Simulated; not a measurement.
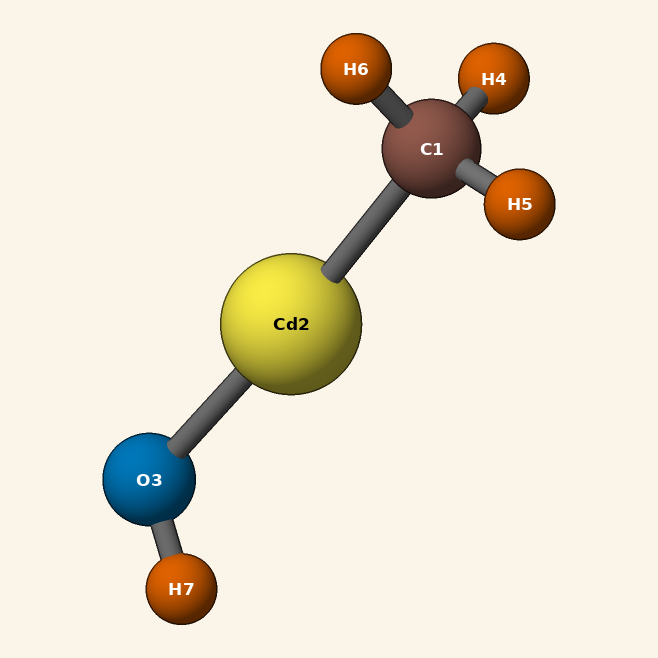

The questions are on Mulliken charges. The geometry was computed by an optimisation with PBE0-D4/def2-TZVP. Properties computed with RKS B3LYP-D4/def2-TZVPP, core potentials on Cd.

Which atom carries the highest charge (most positive or least negative)?

Cd2 (0.67 e).

And the lowest?

O3 (−0.63 e).

Give the Mulliken charges atom by atom.

```
atom  value (e)
  C1      −0.56
 Cd2       0.67
  O3      −0.63
  H4       0.12
  H5       0.11
  H6       0.12
  H7       0.17
```

Mulliken values depend strongly on the basis set and can even reverse the polarity of a bond.

Time and hardware: the B3LYP-D4/def2-TZVPP single point behind this (7 atoms in its input) took 1.7 s of wall time on 4 threads of Arm Neoverse V2. The host was shared, and the program was a development build.
